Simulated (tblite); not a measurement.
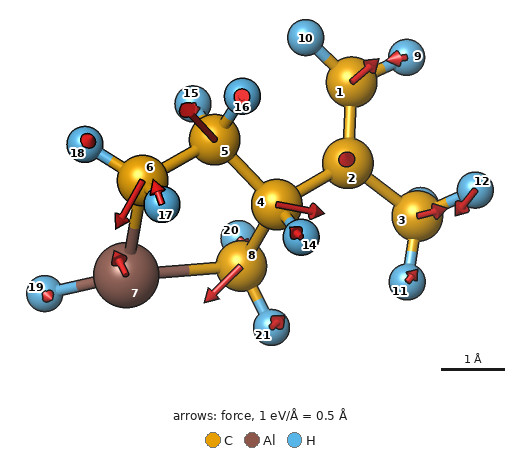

Starting geometry of C₇H₁₃Al with the computed forces as red arrows. A ball-and-stick model, seen at a tilt.

All numbers below come from GFN2-xTB geometry optimisation, gas phase in tblite. 

Q: Is this structure relaxed? If not, where do the atoms go?

A: It isn't relaxed: the largest force vector, on a C atom, is 2.83 eV/Å. The final displacements have little in common with the starting forces (cosine between the two patterns 0.20). Over 169 geometry steps the energy falls by 21.4 kcal/mol. The atom that moves furthest after the best rigid fit is an H atom (1.64 Å). Largest moves by element: H 1.64 Å, C 0.66 Å, Al 0.26 Å. Some distances before and after: C–C 1.480 → 1.542 Å, Al–H 1.592 → 1.541 Å, C–H 1.130 → 1.087 Å, C–C 1.517 → 1.554 Å. Among the angles between lasting bonds that change: Al–C–H 106.1° → 120.0°, Al–C–H 109.2° → 120.2°, H–C–H 115.9° → 105.4°. Among other motions, torsion angles change about C–C by about 65°, C–C by about 35°.

Cost: the GFN2-xTB geometry optimisation behind this (21 atoms in its input) needed 1.1 s of wall time on one thread of Intel Xeon 6975P-C, with a peak memory of 0.18 GiB. The host was shared with other jobs, which can slow a run.
